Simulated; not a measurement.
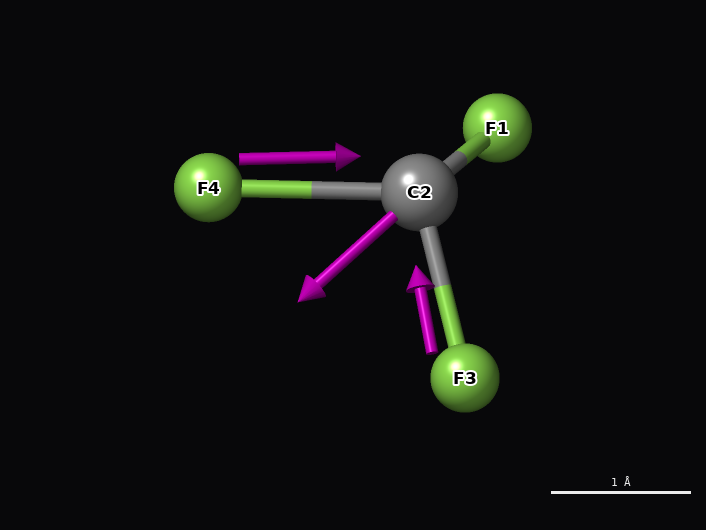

Arrows show the forces on the atoms, 0.2 Å of arrow for 1 eV/Å; forces under a tenth of the largest aren't drawn. Charge 0, doublet. Level of theory: SPW92 (LDA)/def2-TZVPP.

### Which bond do the forces act along most?

C2–F4, now 1.528 Å: the forces pull its atoms together, so a first step downhill shortens it.

List the force components in the frame of the picture (x right, y up, z towards the viewer), in eV/Å.

```
atom     Fx     Fy     Fz
  F1  −0.34  −0.16  −0.08
  C2  −3.49  −3.16   1.00
  F3  −0.60   3.21  −0.75
  F4   4.42   0.11  −0.17
```

Run time: the run behind this (4 atoms in its input) took 0.4 s (wall time) on 8 threads (processor not recorded). The program was a development build.
